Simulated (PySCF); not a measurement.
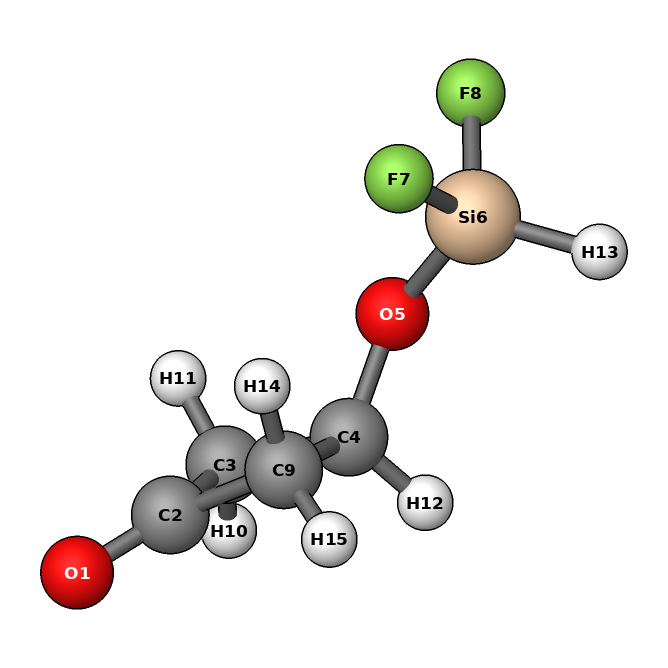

Every bond is drawn as one stick. The geometry was computed by an optimisation with GFN2-xTB. No frequency run is at hand to confirm it as a minimum. Computed with PBE0/pcSseg-1 (PySCF 2.14.0).

> Which bond between heavy atoms has the highest Mayer bond order?

O1–C2, 2.08, at a length of 1.193 Å.

> Which bond between heavy atoms has the lowest Mayer bond order?

C4–O5, 0.80, at 1.392 Å.

List the Mayer bond orders of O1–C2, C2–C3, C2–C9, C3–C4, C4–O5, C4–C9, O5–Si6, Si6–F7, Si6–F8 (bonds between heavy atoms, one of each equivalent set).

| bond | Mayer order | length (Å) |
| --- | --- | --- |
| O1–C2 | 2.08 | 1.193 |
| C2–C3 | 0.98 | 1.515 |
| C2–C9 | 0.98 | 1.516 |
| C3–C4 | 1.00 | 1.543 |
| C4–O5 | 0.80 | 1.392 |
| C4–C9 | 1.02 | 1.543 |
| O5–Si6 | 1.05 | 1.595 |
| Si6–F7 | 0.94 | 1.598 |
| Si6–F8 | 0.98 | 1.585 |

The geometry is semi-empirical. Around Si such bond lengths and angles can be off by a tenth of an ångström or more and by several degrees, and values that hang on the shape move with them.

Cost: the PBE0/pcSseg-1 NMR shielding run behind this (15 atoms in its input) took 57 s (wall time) on one thread of Arm Neoverse N1, with a peak memory of 0.83 GiB. The host was shared, so the time is rough.
